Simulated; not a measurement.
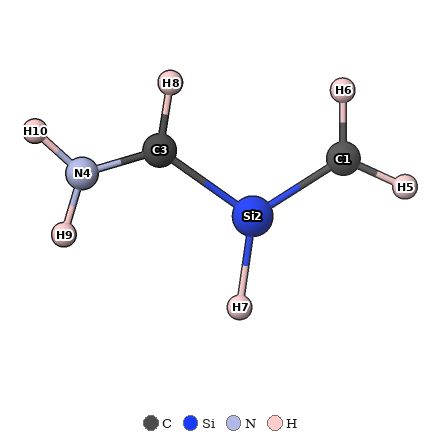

The system is C₂H₆NSi, charge +1; the picture shows the reference structure. Coordinates scanned: (1) dihedral C1–Si2–C3–N4; (2) dihedral Si2–C3–N4–H9. Nothing is relaxed (all other coordinates rigid). The grid has 18 × 18 points; 265 points were computed and 59 follow by symmetry. All energies are given in kJ/mol relative to the lowest grid point. The dihedral twists a double bond; near 90° a spin-restricted reference is unreliable. All numbers below come from RKS PBE-D4/def2-SVP.

Its coordinates:

```xyz
10

C    -0.2479    2.0128   -0.8173
Si    0.2152    0.3421   -0.9079
C    -0.0817   -0.5666    0.6832
N     0.1518   -1.8267    0.9602
H    -0.1466    2.7136   -1.6632
H    -0.6687    2.4423    0.1077
H     0.7938   -0.4326   -2.0367
H    -0.5128    0.0226    1.5157
H     0.5510   -2.4799    0.2723
H    -0.0540   -2.2275    1.8859
```

Range: dihedral C1–Si2–C3–N4 from −180 to 160°; dihedral Si2–C3–N4–H9 from −180 to 160°.

**What landscape does the calculation give?**

The lowest grid point is at dihedral C1–Si2–C3–N4 = −180°, dihedral Si2–C3–N4–H9 = 0°; the map holds 2 wells of about this depth. There are further wells near dihedral C1–Si2–C3–N4 = 0°, dihedral Si2–C3–N4–H9 = 0° (12 kJ/mol above the lowest at that grid point); dihedral C1–Si2–C3–N4 = 0°, dihedral Si2–C3–N4–H9 = −180° (12 kJ/mol above the lowest at that grid point). The highest grid point, dihedral C1–Si2–C3–N4 = 80°, dihedral Si2–C3–N4–H9 = 100°, lies 306 kJ/mol above the lowest. On the interpolated surface the easiest way out of the lowest well to the well at dihedral C1–Si2–C3–N4 = 0°, dihedral Si2–C3–N4–H9 = 0° passes a barrier of about 57 kJ/mol. Round the minimum the two coordinates are nearly uncoupled.

```tsv
dihedral Si2–C3–N4–H9 ↓, dihedral C1–Si2–C3–N4 →	−180	−140	−100	−60	−20	20	60	100	140
160	15	34	72	48	26	32	56	74	35
120	124	145	200	164	131	144	185	206	150
80	204	235	301	272	222	210	253	293	227
40	57	80	126	108	77	66	92	122	77
0	0	19	55	36	14	14	36	55	19
−40	57	77	122	92	66	77	108	126	80
−80	204	227	293	253	210	222	273	301	235
−120	124	150	206	184	144	131	164	200	145
−160	15	35	74	56	32	25	48	72	34
```

The table holds every second grid line.

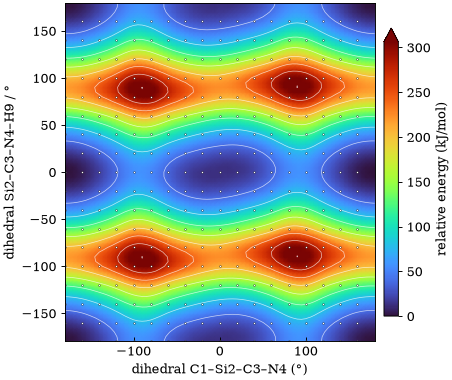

The picture shows a smooth colour map with a few white contour lines, dots at the grid points, one colour for all values above the top of the scale. Between grid points the surface is interpolated.

Each point was launched as `dft run input.yaml --threads 1 --pin off --max-ram 2560MiB --backend cpu --events-out ev --progress --plain --runs-dir out`. Time for the 265 points that were run: 7.8 min on 1 thread of AMD EPYC 9R14 (Zen 4) (shared host).
